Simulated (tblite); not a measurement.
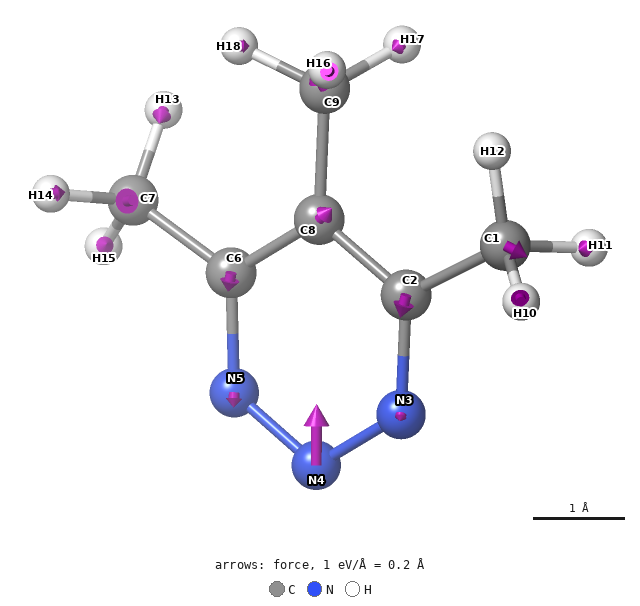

Starting geometry of C₆H₉N₃ with the computed forces as purple arrows. Style: ball-and-stick. Shown at a tilt.

Computed with GFN2-xTB geometry optimisation, gas phase in tblite 0.8.0. 

### Is this structure relaxed? If not, where do the atoms go?

It isn't relaxed: the largest force vector, on N4, is 3.41 eV/Å. The final displacements have little in common with the starting forces (cosine between the two patterns 0.20). The largest move after the best rigid fit is that of H12, 0.90 Å. By element the largest moves are H 0.90 Å, N 0.10 Å, C 0.09 Å. Near-neighbour distances that change, for instance: C7–H15 1.126 → 1.086 Å, N4–N5 1.322 → 1.287 Å, C1–H10 1.121 → 1.086 Å, N3–N4 1.313 → 1.288 Å. Among the angles between lasting bonds that change: H13–C7–H15 102.4° → 109.1°, H16–C9–H18 103.0° → 108.9°, N3–N4–N5 116.9° → 122.3°. Groups turn about C1–C2 by about 45°, C6–C7 by about 30°. The energy falls by 12.1 kcal/mol in 90 geometry steps.
